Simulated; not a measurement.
Single-point calculation of Ge$_{2}$F$_{6}$

System: Ge$_{2}$F$_{6}$.
Method: NEVPT4/STO-3G, RHF, sfX2C.

The geometry comes from this level: GFN2-xTB.

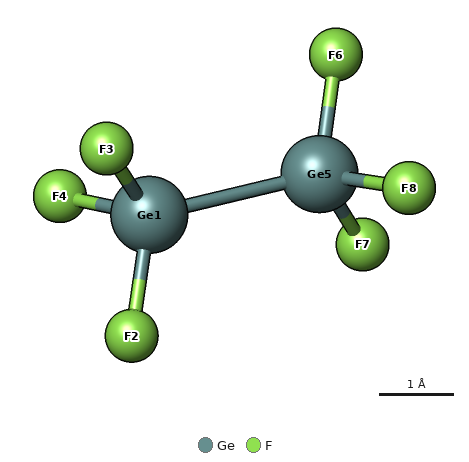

**Figure 1.** The input geometry (ball-and-stick view, seen at a tilt; atoms are numbered from 1 in the order of the input). Sticks mark near contacts. Bond lengths as drawn: F–Ge 1.73 Å and Ge–Ge 2.49 Å.

Key numbers

```tsv
quantity	value
outcome	converged
total energy	−4726.036325 hartree
SCF energy	−4725.837652 hartree
correlation energy	−0.198673 hartree
basis functions	66
SCF solution under orbital rotations	stable
hardware	1 thread of Intel Xeon @ 2.70GHz, 189 GiB of memory available, shared host
wall time	87 s
peak memory	0.64 GiB
```

Remarks

Notes on the run: basis not made for relativity.

Input
```yaml
crystal:
  periodic: [false, false, false]
  atoms:
    - {symbol: Ge, position_ang: [-0.756470, 0.782050, -0.599890]}
    - {symbol: F, position_ang: [-2.282910, 1.045300, 0.163630]}
    - {symbol: F, position_ang: [-0.138740, 2.378300, -0.827460]}
    - {symbol: F, position_ang: [-1.184270, 0.283320, -2.197020]}
    - {symbol: Ge, position_ang: [0.759730, -0.777620, 0.602470]}
    - {symbol: F, position_ang: [2.257060, -1.098370, -0.196680]}
    - {symbol: F, position_ang: [0.098360, -2.350980, 0.878080]}
    - {symbol: F, position_ang: [1.247230, -0.262000, 2.176870]}
basis:
  gaussian:
    orbitals: STO-3G
    fitting: {mean_field: def2-universal-jkfit, correlation: cc-pVTZ-rifit}
hamiltonian: {pseudopotentials: {relativity: scalar}}
correlation:
  method: fic_nevpt4_sd
  active_space: {window: {electrons: 4, orbitals: 4}}
accuracy: high
output: {orbitals: {seedname: orbitals}}
```

Run as:
```bash
dft run job.yaml --threads 1 --pin off --max-ram 3480MiB --events-out events.jsonl --progress --plain --runs-dir runs
```

The program's output
```
Functional definition: HF
  name "HF"
  exchange = exact_x
  correlation = 0
1812 factors; integrals over basis functions are off by at most 1.6e-2 eV
mean field evaluation 1: about -128588.1844 eV, gradient 4.0e1 eV
mean field evaluation 2: about -128596.0720 eV, gradient 9.9e0 eV
mean field evaluation 4: about -128596.5921 eV, gradient 3.2e-1 eV
mean field -128596.59368578 eV, -4725.8376520505 hartree, gradient 3.7e-9 eV, S^2 0.000000; 0 other end points of the search recorded, 0 dependent functions left out
reference -128596.59368578 eV, -4725.8376520505 hartree; 59, 59 occupied and 7, 7 virtual orbitals, 1812 factors
state -128597.65426750 eV, -4725.8766277097 hartree
state -128597.65426750 eV, -4725.8766277097 hartree; corrected -128601.99986184 eV, -4726.0363253563 hartree
state -128597.65394606 eV, -4725.8766158971 hartree
state -128597.65394606 eV, -4725.8766158971 hartree; corrected -128601.99979215 eV, -4726.0363227951 hartree
state -128597.65426750 eV, -4725.8766277097 hartree; corrected -128601.99986184 eV, -4726.0363253563 hartree
state -128597.31509192 eV, -4725.8641632371 hartree
state -128597.31509192 eV, -4725.8641632371 hartree; corrected -128601.98080952 eV, -4726.0356251963 hartree
state -128597.65426750 eV, -4725.8766277097 hartree; corrected -128601.99986184 eV, -4726.0363253563 hartree
Total energy: -128601.99986184 eV, -4726.0363253563 hartree
Relativity: scalar
```
